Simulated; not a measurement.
Consider MnO2 (1T sheet).

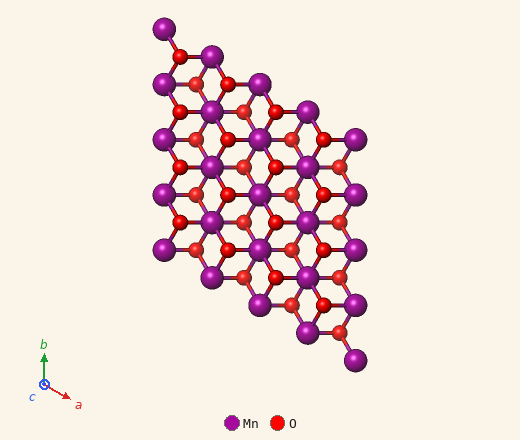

The structure (manganese purple, oxygen red). 4×4×1 cells are drawn. Some periodic images of atoms are drawn too.

The cell holds 3 atoms: 1 Mn and 2 O. Cell: a = 2.735 Å, b = 2.735 Å, c = 28.557 Å, α = 90.0°, β = 90.0°, γ = 120.0°. Vacuum lies along c.

```xyz
3
Lattice="0.0000 1.9338 1.9338 1.9338 -1.9338 0.0000 16.4876 16.4876 -16.4876" Properties=species:S:1:pos:R:3
Mn    5.3055    5.3055   -5.3055
O     7.1704    5.2366   -5.2366
O     5.3744    5.3744   -3.4406
```

The structure was relaxed with PBEsol. The structure was generated from a model, not taken from a measurement. The runs that relaxed it are not among those shown. The program's search for lower electronic states was switched off, so nothing shows that the state found is the lowest. PAW set soft_2, made with PBE.

A constrained-RPA run (non-magnetic PBEsol; Mn t2g, bands v2 to c1, 6×6×1 mesh, medium accuracy) builds 3 functions on bands 1.8 eV wide, with 3.0 electrons in the window. The bare on-site interaction is 17.3 eV and the bare J 0.59 eV.

What U and J survive the screening?

On the Mn t2g shell, U = 4.04 eV (23 % of the bare value), U′ = 3.15 eV, J = 0.43 eV.

The parent state is non-magnetic and the interaction static (zero frequency); U depends on the window and the orbitals, so it belongs to this model alone.

Measured cost: 26 s on 8 threads of Arm Neoverse V2, shared host (SCF and constrained RPA, PBEsol, MnO2, 3 atoms, k-mesh 9×9×1, cutoff 420 eV, screening k-mesh 6×6×1).

[Paths, hosts, dates, memory and timing lines, banners, echoed tables and standing remarks are left out of the program output.]

[Logs are printed without paths, hosts, clocks, repeated set-up lines and the standing remarks that a program may print on its own settings, such as how far it seeks lower states.]

[Runs of the session that timed out or met a known fault of the program may be left out.]

[Hosts, paths, dates, database ids (printed as entryN), source tags and the programs' standing remarks are cut or masked in the printed files.]
